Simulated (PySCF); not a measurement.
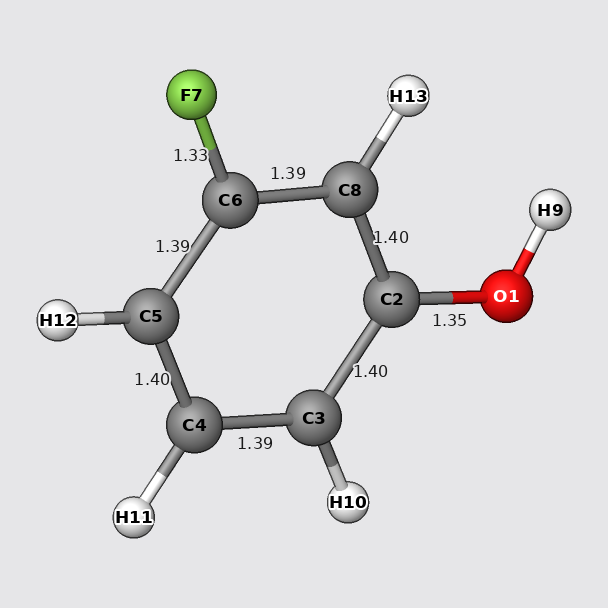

Bond lengths are marked in Å; every bond is drawn as one stick. The computed structure is the end point of a PBE0-D3(BJ)/def2-SVP optimisation. No frequency run is at hand to confirm it as a minimum.

Q: Which of the marked bonds are single, double, triple or aromatic?

A: O1–C2 single; C2–C3 aromatic; C2–C8 aromatic; C3–C4 aromatic; C4–C5 aromatic; C5–C6 aromatic; C6–F7 single; C6–C8 aromatic.

Q: Give the structure as SMILES.

A: Oc1cccc(F)c1

Cost: the PBE0-D3(BJ)/def2-SVP geometry optimisation behind this (13 atoms in its input) took 30 s of wall time on one thread (processor not recorded).
